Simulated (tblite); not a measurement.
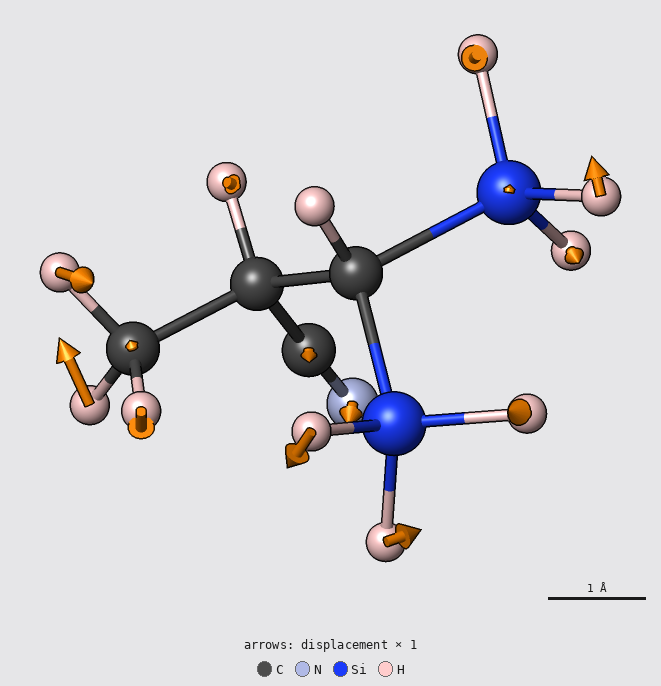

A relaxation of C₄H₁₁NSi₂. The starting structure is drawn; orange arrows show the displacements, at their true length. The two geometries are superimposed by the best rigid fit.

A ball-and-stick model, seen from a free direction.

These are results of GFN2-xTB geometry optimisation, gas phase in tblite, not measurements. 

What did the optimiser do to the structure, and how much energy did it gain?

The largest move after the best rigid fit is that of an H atom, 0.78 Å. Largest moves by element: H 0.78 Å, N 0.31 Å, C 0.16 Å, Si 0.09 Å. Near-neighbour distances that change, for instance: C–Si 1.850 → 1.911 Å, C–C 1.489 → 1.540 Å, C–Si 1.871 → 1.911 Å, C–N 1.183 → 1.144 Å. Bond angles that change, for instance: C–Si–H 116.0° → 109.7°, C–C–H 111.4° → 106.6°, C–C–H 103.9° → 108.4°. Among other motions, groups turn about C–C by about 45°. Over 103 geometry steps the energy falls by 0.551 eV. The run took 1.1 s on 1 thread of Intel(R) Xeon(R) Processor @ 2.70GHz, on a shared host.
